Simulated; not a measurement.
# HF (hydrogen fluoride) at revPBE/3-21G

Aim: the electronic atomisation energy of HF (hydrogen fluoride) at revPBE/3-21G, from 3 runs. 

The results are computed with an electronic-structure code.

57 further runs of the same task are left out: 1 that didn't finish, 56 set aside as unsound or not needed.

## 1. The system as given

HF: 2 atoms, total charge 0, spin state singlet. As SMILES, `F`. The coordinates come from a PBE0-D4/def2-TZVP relaxation.

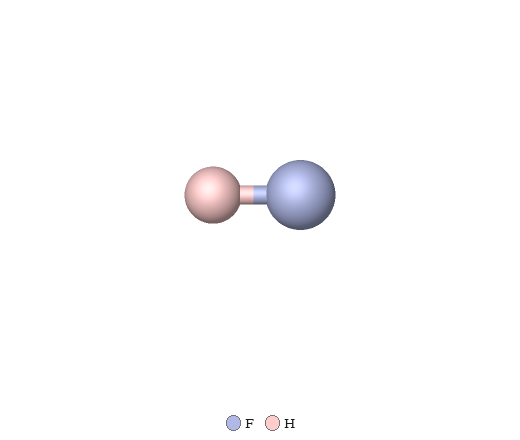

The structure, seen from a chosen angle (fluorine light blue, hydrogen pink).

## 2. A single-point energy at revPBE/3-21G

The input, input.yaml:

```yaml
crystal:
  periodic: [false, false, false]
  atoms:
    - {symbol: F, position_ang: [-0.390000, 0.144600, -0.196400]}
    - {symbol: H, position_ang: [0.390000, -0.144600, 0.196400]}
basis:
  gaussian:
    orbitals: 3-21G.json
hamiltonian:
  xc: {name: revPBE}
accuracy: high
```

The basis set 3-21G is read from a file made from the Basis Set Exchange's data (not shown).

On the command line:

```bash
$ dft run input.yaml --threads 1 --pin off --max-ram 2610MiB --events-out events.jsonl --progress --plain --runs-dir runs
```

The log of the run:

```text
Warning: RAYON_NUM_THREADS=1 ignored (pool sized by the plan → 1); use --threads N
Functional definition: revPBE
  name "revPBE"
  parameter kappa = 1.245
  parameter beta = 0.06672455060314922
  exchange = pbe_x(kappa = kappa, mu = beta*pi^2/3)
  correlation = pbe_c(beta = beta)
151 factors; integrals over basis functions are off by at most 4.4e-9 eV
mean field evaluation 1: about -2715.2464 eV, gradient 2.8e1 eV
mean field evaluation 2: about -2714.4909 eV, gradient 3.7e1 eV
mean field evaluation 4: about -2716.3025 eV, gradient 3.5e-1 eV
mean field evaluation 8: about -2716.3010 eV, gradient 3.5e-3 eV
mean field evaluation 16: about -2716.3010 eV, gradient 9.4e-9 eV
mean field -2716.30103528 eV, -99.8222218715 hartree, gradient 9.4e-9 eV, S^2 0.000000; 0 other end points of the search recorded, 0 dependent functions left out
reference -2716.30103625 eV, -99.8222219070 hartree; 5, 5 occupied and 6, 6 virtual orbitals, 151 factors
Total energy: -2716.30103625 eV, -99.8222219070 hartree
```

Wall time 0.2 s (1 thread of Arm Neoverse V2, shared host).

## 3. The F atom at the same level

The input, input.yaml:

```yaml
crystal:
  periodic: [false, false, false]
  atoms:
    - {symbol: F, position_ang: [0.000000, 0.000000, 0.000000]}
basis:
  gaussian: {orbitals: 3-21G.json}
magnetization: {spin_polarized: true, initial_magnetization: 1}
hamiltonian: {xc: {name: revPBE}}
accuracy: high
```

The basis set 3-21G is read from a file made from the Basis Set Exchange's data (not shown).

Run the same way, it converges to -99.14200 Eh (log not shown).

## 4. The H atom at the same level

The input, run.yaml:

```yaml
crystal:
  periodic: [false, false, false]
  atoms:
    - symbol: H
      position_ang: [0.000000, 0.000000, 0.000000]
basis:
  gaussian:
    orbitals: 3-21G.json
accuracy: high
hamiltonian:
  xc: {name: revPBE}
magnetization:
  spin_polarized: true
  initial_magnetization: 1
```

The basis set 3-21G is read from a file made from the Basis Set Exchange's data (not shown).

Run the same way, it converges to -0.49896 Eh (log not shown).

## 5. Outcome

At revPBE/3-21G:

```
                     quantity         value
       molecule: total energy  -99.82222 Eh
         F atom: total energy  -99.14200 Eh
                 F atom: ⟨S²⟩         0.750
         H atom: total energy   -0.49896 Eh
                 H atom: ⟨S²⟩         0.750
electronic atomisation energy      4.932 eV
```

What this shows: Taking the molecule apart into free atoms costs 4.93 eV (114 kcal/mol), before zero-point energy and without spin-orbit coupling. The basis has no polarisation functions, which makes bonds too weak.
